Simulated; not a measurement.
## Electronic structure of C2H9NOSi in real space

The calculation's input:

```
crystal:
  periodic: [false, false, false]
  atoms:
    - { symbol: C, position_ang: [-1.0502, 1.6205, 0.52] }
    - { symbol: O, position_ang: [-0.134, 1.1225, 1.3926] }
    - { symbol: Si, position_ang: [0.9899, 0.089, 0.7693] }
    - { symbol: C, position_ang: [0.404, -1.3783, -0.1592] }
    - { symbol: "N", position_ang: [-0.3131, -1.0154, -1.439] }
    - { symbol: H, position_ang: [-1.6624, 2.447, 1.0494] }
    - { symbol: H, position_ang: [-0.6075, 2.1474, -0.3572] }
    - { symbol: H, position_ang: [-1.7704, 0.9131, 0.1808] }
    - { symbol: H, position_ang: [1.8549, -0.3858, 1.9553] }
    - { symbol: H, position_ang: [1.9207, 0.8592, -0.0961] }
    - { symbol: H, position_ang: [1.1265, -2.0979, -0.3468] }
    - { symbol: H, position_ang: [-0.3842, -1.893, 0.4925] }
    - { symbol: H, position_ang: [-0.7489, -1.8174, -1.8786] }
    - { symbol: H, position_ang: [0.3617, -0.6401, -2.0541] }
basis:
  gaussian: { orbitals: def2-SVP }
hamiltonian:
  xc: r2scan
  dispersion: d4
relax:
  f_tol: 0.015
  max_steps: 40
output:
  orbitals: {}
```

Launched as:

```sh
dft run input.yaml --threads 2 --pin off --max-ram 3072MiB --backend cpu --events-out ev --progress --plain --runs-dir out
```

The fields are those of the relaxed geometry.

The calculation used RKS r2SCAN-D4/def2-SVP.

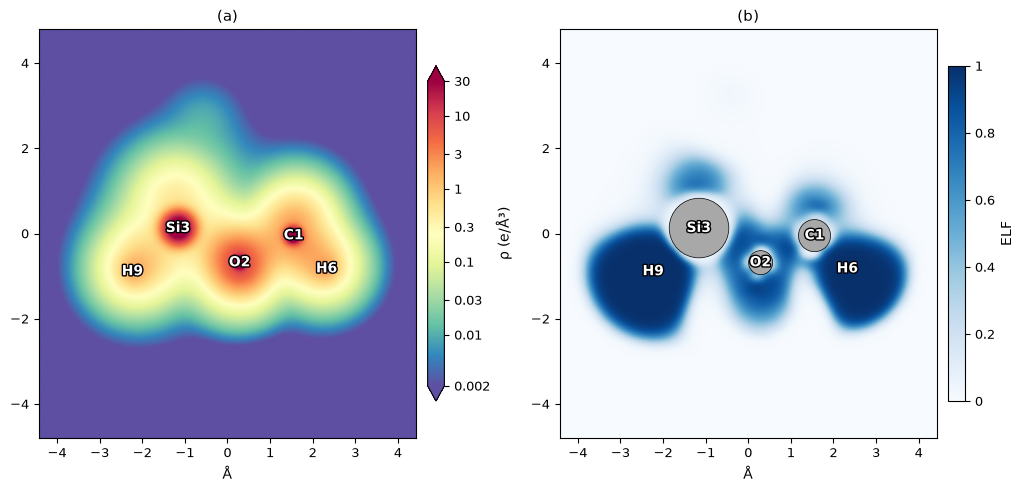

Figure 1. (a) electron density; (b) ELF on the plane of atoms O2, C1 and H6. Grey discs cover the atomic cores in the ELF map.

What does the map show?

The plane passes through C, O, Si and H nuclei. C–O (1.41 Å): the density is about 2 e/Å³ at the midpoint, with its minimum of 1.7 e/Å³ about 0.5 Å from C; the ELF peaks at about 0.90 between the atoms: a shared but strongly polarised pair. Si–O (1.66 Å): ρ is about 1.1 e/Å³ halfway; the ELF peaks at about 0.85 between the atoms, as expected for a shared but strongly polarised pair. C–H (1.10 Å): ρ is about 2 e/Å³ halfway; the ELF climbs to about 1 towards the hydrogen, as it does in any bond to H: a covalent bond by its length. Si–H (1.49 Å): ρ is about 0.77 e/Å³ halfway; the ELF climbs to about 1 towards the hydrogen. The ELF also peaks beside O2, away from the bonds: lone-pair regions.

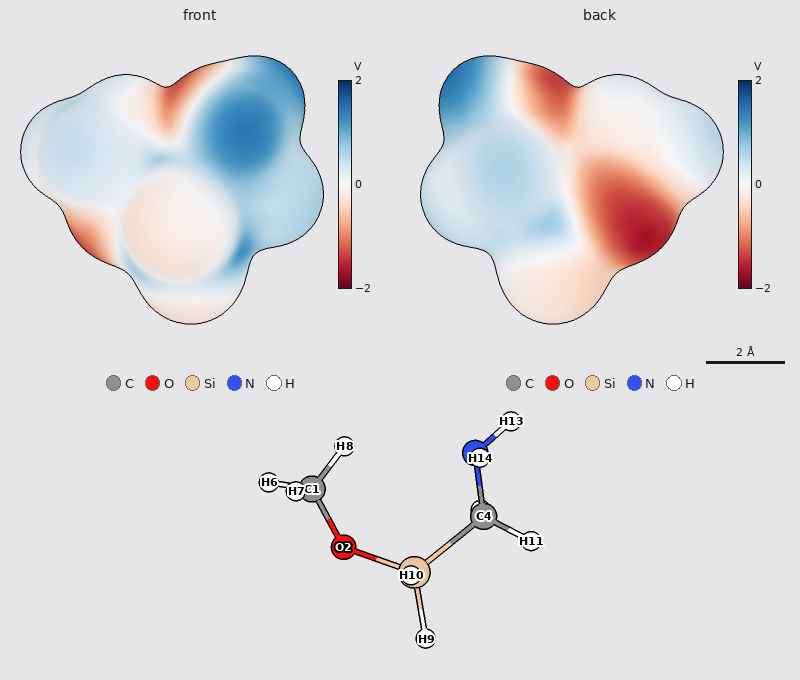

Figure 2. The electrostatic potential painted on the density surface at 0.002 e/bohr³, seen from the front and from behind; red is negative and blue positive. The bare structure is drawn below in the same view.

Where is the surface potential most negative and most positive?

The most negative region (about −1.6 V) lies over O2, the most positive (about +1.4 V) over H13 and H14. O2 is a likely acceptor of a hydrogen bond.

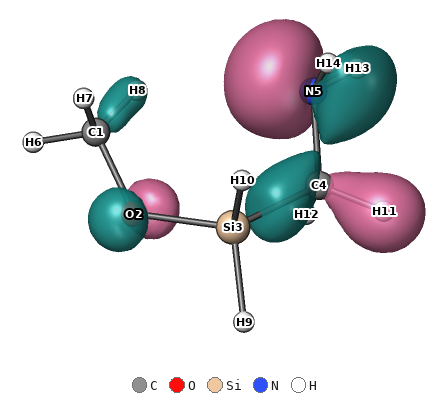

Figure 3. The HOMO at ±0.15 Å⁻³ᐟ² (teal and pink are the two phases), seen at a tilt.

Where does this orbital lie, and at what energy?

Its weight (Hirshfeld) is mainly on N5 (about 55 %), C4 (about 10 %), H11 (about 5 %) and O2 (about 5 %). Its energy is −5.53 eV.

Timing: the r2SCAN-D4/def2-SVP relaxation behind this (14 atoms in its input) took 64 s (wall time) on 2 threads of Arm Neoverse V1, with a peak memory of 0.18 GiB. The host was shared, so the time is rough. The program was a development build.
